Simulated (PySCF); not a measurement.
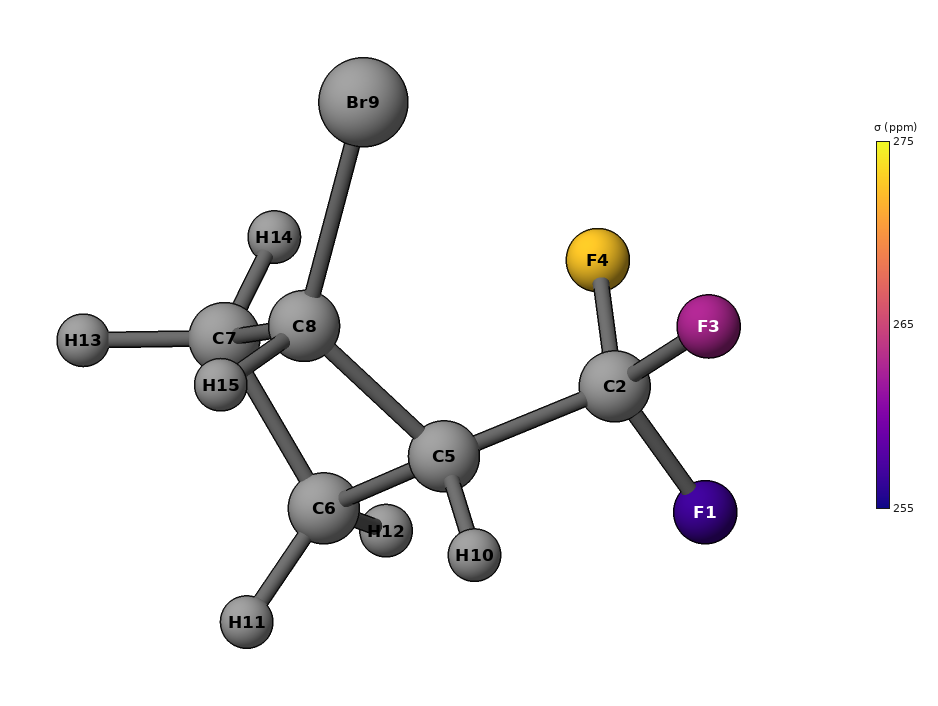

Atoms are coloured by their isotropic NMR shieldings (F only, the others grey). The geometry was computed by an optimisation with PBE0-D3(BJ)/def2-SVP. No frequency run is at hand to confirm it as a minimum. Method: GIAO PBE0/pcSseg-1 NMR shielding, non-relativistic, IEF-PCM water (PySCF 2.14.0).

Give the isotropic NMR shieldings of the F atoms atom by atom.

| atom | σ (ppm) |
| --- | --- |
| F1 | 257.0 |
| F3 | 262.8 |
| F4 | 272.6 |

The PBE0/pcSseg-1 NMR shielding run behind this (15 atoms in its input) took 92 s on one thread of Intel Xeon at 2.5 GHz, with a peak memory of 1.1 GiB. The host was shared, so the time is rough.
